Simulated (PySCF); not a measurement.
**C5H9N (SMILES C1=NCCCC1): density, localisation and related maps**

| atom | x (Å) | y (Å) | z (Å) |
| --- | --- | --- | --- |
| C | 1.0771 | 1.1228 | 0.3246 |
| N | -0.0137 | 1.7040 | 0.1096 |
| C | -1.1974 | 0.9539 | -0.2141 |
| C | -1.1184 | -0.5424 | 0.0964 |
| C | 0.2098 | -1.0903 | -0.4174 |
| C | 1.3493 | -0.3547 | 0.2846 |
| H | 1.9209 | 1.7604 | 0.5709 |
| H | -2.0226 | 1.4232 | 0.3306 |
| H | -1.3862 | 1.1128 | -1.2821 |
| H | -1.9590 | -1.0615 | -0.3664 |
| H | -1.1770 | -0.6922 | 1.1771 |
| H | 0.2769 | -0.9208 | -1.4949 |
| H | 0.2808 | -2.1653 | -0.2399 |
| H | 2.3030 | -0.5343 | -0.2169 |
| H | 1.4521 | -0.7075 | 1.3161 |

Geometry: GFN2-xTB.

Theory: PySCF 2.14.0, PBE0/def2-SVPD, SCF density, gas phase.

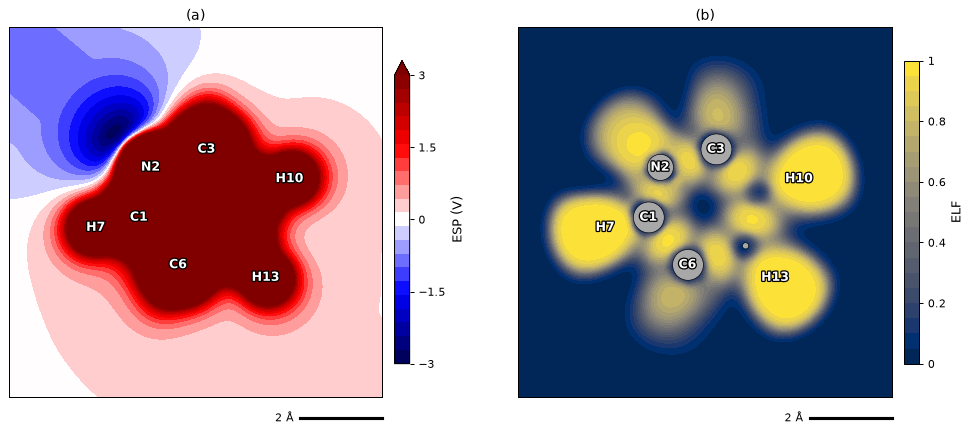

Figure 1. (a) molecular electrostatic potential; (b) electron localisation function on the plane of atoms N2, C1 and H7. Grey discs cover the atomic cores in the ELF map.

Describe what can be read from this map.

The section cuts through C, N and H sites.
C–N (1.25 Å): the ELF peaks at about 0.90 between the atoms (a short, multiple covalent bond).
C–C (1.50 Å): the ELF peaks at about 0.95 between the atoms: a shared electron pair.
C–H (1.09 Å): the ELF climbs to about 1 towards the hydrogen, as it does in any bond to H; an ordinary covalent bond to hydrogen.
C–N (1.44 Å): the ELF peaks at about 0.95 between the atoms: localised, covalent bonding.
The ELF also peaks beside N2, away from the bonds: lone-pair regions.
Outside the dense part of the molecule the potential is most negative (−2.8 V) near N2.

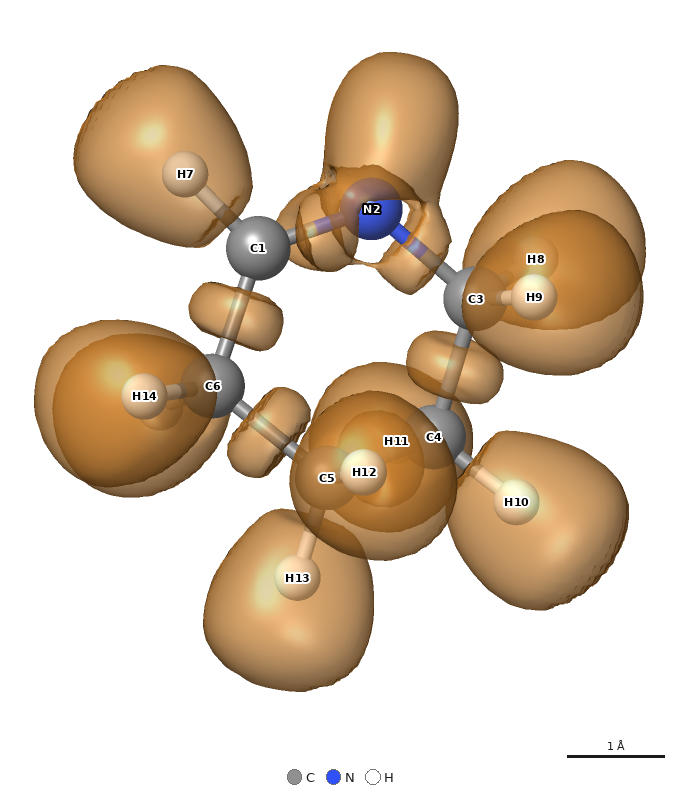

Figure 2. Isosurface of the electron localisation function at 0.75 (orange), seen at a tilt. Core shells and regions of very low density are left out.

What do the ELF domains correspond to?

The ELF exceeds this value in four regions between bonded C–C atoms (shared pairs), nine regions around hydrogen nuclei and one region on N in which the atom's valence shell and bonds are merged.

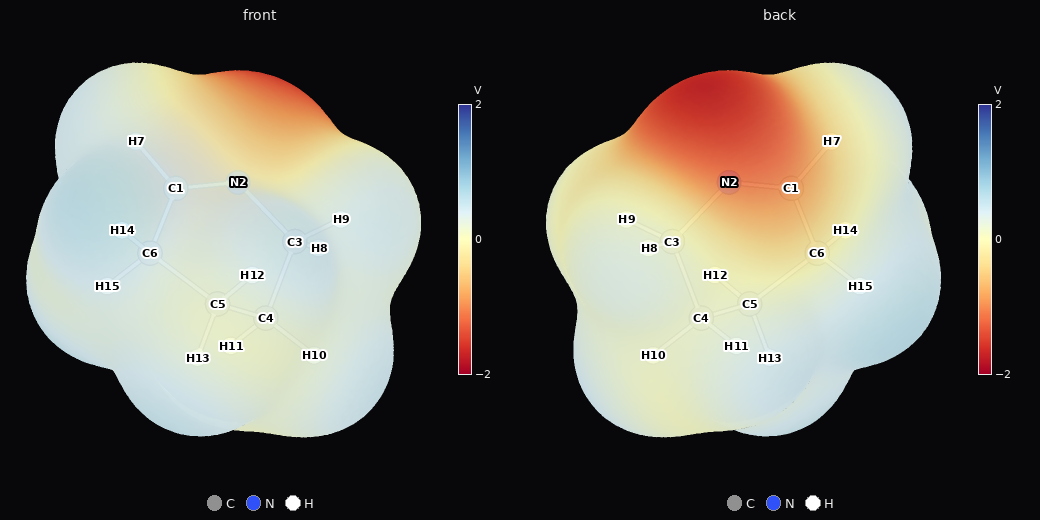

Figure 3. The electrostatic potential painted on the density surface at 0.001 e/bohr³, seen from the front and from behind; red is negative and blue positive.

Describe the electrostatic potential map.

The most negative region (about −1.7 V, or −39 kcal/mol for a unit charge) lies over N2, the most positive (about +0.6 V, or +14 kcal/mol for a unit charge) over H14 and H15. N2 is the likeliest acceptor of a hydrogen bond.

The TDDFT PBE0/def2-SVPD run behind this (15 atoms in its input) took 20 s (wall time) on one thread of Arm Neoverse V2, with a peak memory of 0.78 GiB. The host was shared, so the time is rough.
